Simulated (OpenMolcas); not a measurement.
# SOGGA11/def2-TZVP (Cholesky decomposition, core potential) run of CH3Cl3Sn (methyltin trichloride)

What is the vertical singlet–triplet gap of CH3Cl3Sn (methyltin trichloride) at SOGGA11/def2-TZVP (Cholesky decomposition, core potential)? 

Program for the calculation: OpenMolcas 26.06.

## (1) The molecule

CH3Cl3Sn has 8 atoms, charge 0, and is taken as a singlet. As SMILES, `[CH3][Sn]([Cl])([Cl])[Cl]`. The shape comes from GFN2-xTB, which is rough for such elements, and wasn't checked as a minimum.

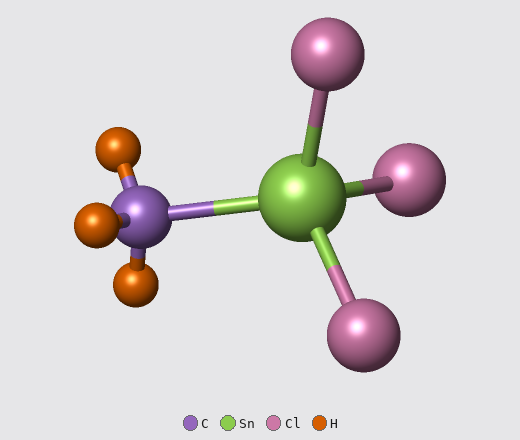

Viewed from a chosen angle; carbon purple, tin green, chlorine pink, hydrogen orange.

## (2) A single-point energy at SOGGA11/def2-TZVP (Cholesky decomposition, core potential)

Contents of coord.xyz:

```xyz
8

C     -0.927320    -0.282410     0.895650
Sn     0.631880     0.191100    -0.609250
Cl     2.527290    -1.136720    -0.374740
Cl    -0.119110    -0.114450    -2.790060
Cl     1.354450     2.398940    -0.471490
H     -1.211660    -1.317430     0.754370
H     -0.492730    -0.122760     1.874280
H     -1.762800     0.383740     0.721240
```

Contents of job.input:

```
&GATEWAY
  BasLib=$CurrDir
  Coord=coord.xyz
  Basis=def2-TZVP
  Group=NoSym

&SEWARD
  Low

&SCF
  KSDFT=2
  1.0 GGA_X_SOGGA11
  1.0 GGA_C_SOGGA11
  PrOrbitals=0
```

The basis set def2-TZVP is read from a file made from the Basis Set Exchange's data (not shown).

Launch:

```bash
export MOLCAS_MEM=1860
pymolcas job.input > job.log
```

What it wrote:

```text
--- Start Module: gateway ---
[...]
--- Stop Module: gateway /rc=_RC_ALL_IS_WELL_ ---
--- Start Module: seward ---
[...]
      Basis functions          210
--- Stop Module: seward /rc=_RC_ALL_IS_WELL_ ---
[...]
--- Start Module: scf ---
[...]
       Convergence after  17 Iterations
[...]
::    Total KS-DFT energy                           -1635.0007226738
[...]
      Total spin, S                                     0.0000000000
[...]
      Total electronic charge=   82.000000
      Total            charge=   -0.000000
[...]
      Dipole Moment (debye):
      Origin of the operator (angstrom)=    0.8035    0.2443   -0.7759
                   X= -2.3761E+00               Y= -7.2821E-01               Z=  2.2873E+00           Total=  3.3776E+00
      Quadrupole Moment (debye*angstrom):
[...]
--- Stop Module: scf /rc=_RC_ALL_IS_WELL_ ---
[...]
```

Wall time 43 s (1 thread of Arm Neoverse V1, shared host); peak memory 0.18 GiB.

## (3) The triplet, same level

coord.xyz is that of step 2.

Contents of job.inp:

```
>>> EXPORT MOLCAS_PRINT=2

&GATEWAY
 BASLIB=$CurrDir
 COORD=coord.xyz
 BASIS=def2-TZVP
 GROUP=NoSym

&SEWARD
 LOW

&SCF
 UHF
 SPIN=3
 KSDFT=2
 1.0 GGA_X_SOGGA11
 1.0 GGA_C_SOGGA11
 PRORBITALS=0
```

The basis set def2-TZVP is read from a file made from the Basis Set Exchange's data (not shown).

Launch:

```bash
export MOLCAS_MEM=1860
pymolcas job.inp > job.log
```

What it wrote:

```text
--- Start Module: gateway ---
[...]
--- Stop Module: gateway /rc=_RC_ALL_IS_WELL_ ---
--- Start Module: seward ---
[...]
      Basis functions          210
--- Stop Module: seward /rc=_RC_ALL_IS_WELL_ ---
[...]
--- Start Module: scf ---
[...]
       Convergence after  32 Iterations
[...]
::    Total KS-DFT energy                           -1634.8331855190
[...]
      Total spin, S                                     1.0015960681
[...]
      Total electronic charge=   82.000000
      Total            charge=   -0.000000
[...]
      Dipole Moment (debye):
      Origin of the operator (angstrom)=    0.8035    0.2443   -0.7759
                   X= -2.2796E+00               Y= -6.9425E-01               Z=  2.1952E+00           Total=  3.2400E+00
      Quadrupole Moment (debye*angstrom):
[...]
--- Stop Module: scf /rc=_RC_ALL_IS_WELL_ ---
[...]
```

Wall time 79 s (1 thread of Arm Neoverse V1, shared host); peak memory 0.19 GiB.

## (4) Summary of results

At SOGGA11/def2-TZVP (Cholesky decomposition, core potential):

| quantity | value |
| --- | --- |
| singlet: total energy | -1635.00072 Eh |
| singlet: dipole moment | 3.38 D |
| singlet: HOMO energy | -7.79 eV |
| singlet: LUMO energy | -3.04 eV |
| singlet: HOMO–LUMO gap | 4.75 eV |
| triplet: total energy | -1634.83319 Eh |
| triplet: dipole moment | 3.24 D |
| triplet: HOMO energy (highest over α and β) | -3.21 eV |
| triplet: ⟨S²⟩ | 2.005 |
| vertical energy of the triplet above the singlet | 4.559 eV |

At this shape the triplet lies 4.56 eV (440 kJ/mol) above the singlet.
